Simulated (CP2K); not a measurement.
**C2H2F2N (SMILES [H]/N=C/[C](F)F) at PM6**

What is the vertical doublet–quartet gap of C2H2F2N at PM6? 

The results are computed with CP2K 2026.2.

## 1. The structure to begin with

C2H2F2N has 7 atoms, charge 0, and is taken as a doublet. SMILES: `[H]/N=C/[C](F)F`. Geometry: relaxed at GFN2-xTB. This is one conformer, not always the lowest.

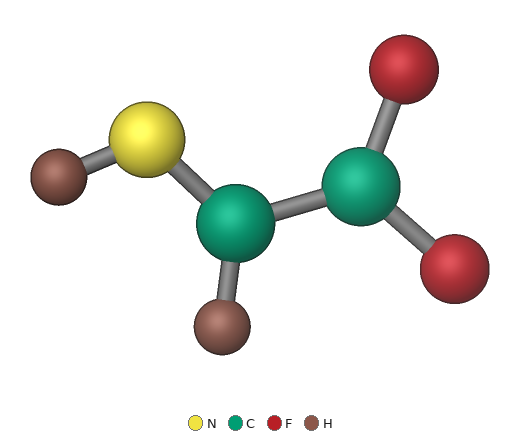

The structure, seen from a chosen angle (nitrogen yellow, carbon teal, fluorine red, hydrogen brown).

## 2. Energy and gradient at PM6

molecule.inp

```
&GLOBAL
  PROJECT_NAME molecule
  RUN_TYPE ENERGY_FORCE
  PRINT_LEVEL MEDIUM
&END GLOBAL

&FORCE_EVAL
  METHOD QS
  &DFT
    CHARGE 0
    MULTIPLICITY 2
    UKS T
    ! Quickstep
    &QS
      METHOD PM6
      EPS_DEFAULT 1.0E-10
      &SE
        &COULOMB
          CUTOFF [angstrom] 50
          RC_RANGE [angstrom] 0
        &END COULOMB
        &EXCHANGE
          CUTOFF [angstrom] 50
          RC_RANGE [angstrom] 0
        &END EXCHANGE
      &END SE
    &END QS
    &POISSON
      PERIODIC NONE
      POISSON_SOLVER ANALYTIC
    &END POISSON
    &SCF
      SCF_GUESS ATOMIC
      EPS_SCF 1.0E-06
      MAX_SCF 30
      &OT ON
        MINIMIZER CG
        PRECONDITIONER FULL_ALL
      &END OT
      &OUTER_SCF
        EPS_SCF 1.0E-06
        MAX_SCF 5
      &END OUTER_SCF
    &END SCF
    &PRINT
      &MOMENTS
        PERIODIC F
        REFERENCE COM
        MAX_MOMENT 1
      &END MOMENTS
      &MO_CUBES
        NLUMO 3
        NHOMO -1
        WRITE_CUBE F
      &END MO_CUBES
      &HIRSHFELD OFF
      &END HIRSHFELD
    &END PRINT
  &END DFT
  &SUBSYS
    &CELL
      ABC [angstrom] 11.3 10.3 11
      PERIODIC NONE
    &END CELL
    &COORD
      N      4.922600     5.980460     6.695310
      C      4.912130     5.256910     5.623550
      C      6.088660     4.741230     5.106300
      F      6.124310     3.996270     4.013450
      F      7.294050     4.905680     5.601170
      H      4.005950     6.303730     6.986550
      H      4.023610     4.987530     5.040450
    &END COORD
  &END SUBSYS
  &PRINT
    &FORCES ON
    &END FORCES
  &END PRINT
&END FORCE_EVAL
```

The run is started by

```
$ OMP_NUM_THREADS=1 cp2k.psmp molecule.inp > molecule.out
```

The log of the run:

```text
CP2K| version string:                                       CP2K version 2026.2
[...]
 GLOBAL| Method name                                                        CP2K
[...]
 GLOBAL| Run type                                                   ENERGY_FORCE
[...]
                             - Atoms:                                          7
[...]
                             - Spherical basis functions:                     22
[...]
 Number of electrons:                                                         15
[...]
     1 OT CG       0.15E+00    0.0     0.16800230       -45.7680858567 -4.58E+01
[...]
    27 OT CG       0.25E+00    0.0     0.00000096       -51.1611553848 -1.72E-10
  *** SCF run converged in    27 steps ***
  Core-core repulsion energy [eV]:                           2117.35094177535575
  Core Hamiltonian energy [eV]:                             -2292.81682529100999
  Two-electron integral energy [eV]:                        -2433.39990841038525
  Electronic energy [eV]:                                   -3509.51677949620262
  Total energy [eV]:                                        -1392.16583772084664
  Atomic reference energy [eV]:                              1390.04182275199787
  Heat of formation [kcal/mol]:                               -48.98095266556091
[...]
 SE_DIPOLE| Moment [Debye]          2.62972043       0.20018767       0.83702298
 SE_DIPOLE| Derivative [a.u.]       0.00000000       0.00000000       0.00000000
 *** WARNING in qs_scf_post_se.F:140 :: Printing of MO cube files not ***
 *** implemented for Semi-Empirical method.                           ***
 ENERGY| Total FORCE_EVAL ( QS ) energy [hartree]            -51.161155384908035
 FORCES| Atomic forces [hartree/bohr]
 FORCES|   Atom     x               y               z               |f|
 FORCES|      1 -2.52538891E-03  2.19170535E-02  3.20451857E-02   3.89053820E-02
 FORCES|      2 -2.11221635E-02 -1.25401130E-02 -2.29455942E-02   3.36139929E-02
 FORCES|      3  3.39595546E-02 -1.36603270E-02 -1.31538512E-02   3.88957540E-02
 FORCES|      4  6.79598090E-03  7.11616005E-03  1.19126555E-02   1.54510987E-02
 FORCES|      5 -6.44590811E-03 -6.05535646E-03 -1.03050827E-02   1.35798308E-02
 FORCES|      6 -1.37879324E-03  4.67903180E-03  6.49482299E-03   8.12263104E-03
 FORCES|      7 -9.28328172E-03 -1.45644890E-03 -4.04813615E-03   1.02317139E-02
 FORCES| Sum    -1.16573418E-15 -5.89805982E-16  8.88178420E-16
 FORCES| Total atomic force                                       1.57976839E-15
[...]
```

Wall time 2.1 s (1 thread of Arm Neoverse N1, shared host); peak memory 0.14 GiB.

## 3. The quartet at the same level

run.inp

```
&GLOBAL
    PROJECT run
    RUN_TYPE ENERGY_FORCE
    PRINT_LEVEL MEDIUM
&END

&FORCE_EVAL
    METHOD QUICKSTEP
    &DFT
        CHARGE 0
        MULTIPLICITY 4
        LSD T
        &QS
            METHOD PM6
            EPS_DEFAULT 1.0E-10
            &SE
                &COULOMB
                    CUTOFF [angstrom] 50
                    RC_RANGE [angstrom] 0
                &END
                &EXCHANGE
                    CUTOFF [angstrom] 50
                    RC_RANGE [angstrom] 0
                &END
            &END
        &END
        &POISSON
            PERIODIC NONE
            POISSON_SOLVER ANALYTIC
        &END
        &SCF
            SCF_GUESS ATOMIC
            EPS_SCF 1.0E-06
            MAX_SCF 80
            ADDED_MOS 4
            &DIAGONALIZATION
                ALGORITHM STANDARD
            &END
            &MIXING
                METHOD DIRECT_P_MIXING
                ALPHA 0.4
            &END
        &END
        &PRINT
            &MOMENTS
                PERIODIC F
                REFERENCE COM
                MAX_MOMENT 1
            &END
            &MO ON
                ENERGIES T
                OCCUPATION_NUMBERS T
                NDIGITS 6
                &EACH
                    QS_SCF 0
                &END
                ADD_LAST NUMERIC
            &END
            &HIRSHFELD OFF
            &END
        &END
    &END
    &SUBSYS
        &CELL
            ABC [angstrom] 11.3 10.3 11
            PERIODIC NONE
        &END
        &COORD
            N      4.922600     5.980460     6.695310
            C      4.912130     5.256910     5.623550
            C      6.088660     4.741230     5.106300
            F      6.124310     3.996270     4.013450
            F      7.294050     4.905680     5.601170
            H      4.005950     6.303730     6.986550
            H      4.023610     4.987530     5.040450
        &END
    &END
    &PRINT
        &FORCES ON
        &END
    &END
&END
```

The run is started by

```
$ OMP_NUM_THREADS=1 cp2k.psmp run.inp > run.out
```

The log of the run:

```text
CP2K| version string:                                       CP2K version 2026.2
[...]
 GLOBAL| Method name                                                        CP2K
[...]
 GLOBAL| Run type                                                   ENERGY_FORCE
[...]
                             - Atoms:                                          7
[...]
                             - Spherical basis functions:                     22
[...]
 Number of electrons:                                                         16
[...]
     1 P_Mix/Diag. 0.40E+00    0.0     0.41055818       -45.4967283851 -4.55E+01
[...]
    39 DIIS/Diag.  0.37E-06    0.0     0.00000059       -51.0052395392 -7.23E-12
  *** SCF run converged in    39 steps ***
  Core-core repulsion energy [eV]:                           2117.35094177535575
  Core Hamiltonian energy [eV]:                             -2315.84599665136511
  Two-electron integral energy [eV]:                        -2378.85619383944959
  Electronic energy [eV]:                                   -3505.27409357108991
  Total energy [eV]:                                        -1387.92315179573416
  Atomic reference energy [eV]:                              1390.04182275199787
  Heat of formation [kcal/mol]:                                48.85771679795887
[...]
 SE_DIPOLE| Moment [Debye]          4.25419247      -2.31024359      -2.53030638
 SE_DIPOLE| Derivative [a.u.]       0.00000000       0.00000000       0.00000000
 ENERGY| Total FORCE_EVAL ( QS ) energy [hartree]            -51.005239539161252
 FORCES| Atomic forces [hartree/bohr]
 FORCES|   Atom     x               y               z               |f|
 FORCES|      1 -7.23157251E-02  4.30040707E-03 -8.65906503E-03   7.29591462E-02
 FORCES|      2 -1.31141604E-02  1.21665245E-02  1.51551784E-02   2.34453610E-02
 FORCES|      3  4.85407092E-02 -3.03479862E-02 -3.43778893E-02   6.67760435E-02
 FORCES|      4  1.02220779E-03 -1.23254964E-02 -1.81138708E-02   2.19334239E-02
 FORCES|      5  2.44604997E-02  4.37863766E-03  1.14495017E-02   2.73601827E-02
 FORCES|      6  2.31207821E-02  1.75720262E-02  3.08103476E-02   4.23393929E-02
 FORCES|      7 -1.17143133E-02  4.25588716E-03  3.73579741E-03   1.30112987E-02
 FORCES| Sum    -9.71445147E-17 -2.01227923E-16 -8.60422844E-16
 FORCES| Total atomic force                                       8.88964119E-16
[...]
```

It took 0.54 s on 1 thread of Arm Neoverse N1, shared host; peak memory 0.14 GiB.

## 4. What came out

At PM6:

| quantity | value |
| --- | --- |
| doublet: total energy | -51.16116 Eh |
| doublet: dipole moment | 2.77 D |
| doublet: heat of formation at this unrelaxed shape | -49.0 kcal/mol |
| doublet: largest force on an atom | 2.001 eV/Å |
| quartet: total energy | -51.00524 Eh |
| quartet: dipole moment | 5.46 D |
| quartet: HOMO energy (highest over α and β) | -6.75 eV |
| quartet: LUMO energy (lowest over α and β) | -2.94 eV |
| quartet: heat of formation at this unrelaxed shape | 48.9 kcal/mol |
| quartet: largest force on an atom | 3.752 eV/Å |
| vertical energy of the quartet above the doublet | 4.243 eV |

What this shows: At this shape the quartet lies 4.24 eV (98 kcal/mol) above the doublet. The largest force (doublet) is 2.00 eV/Å: the shape isn't a stationary point for this species at this level.
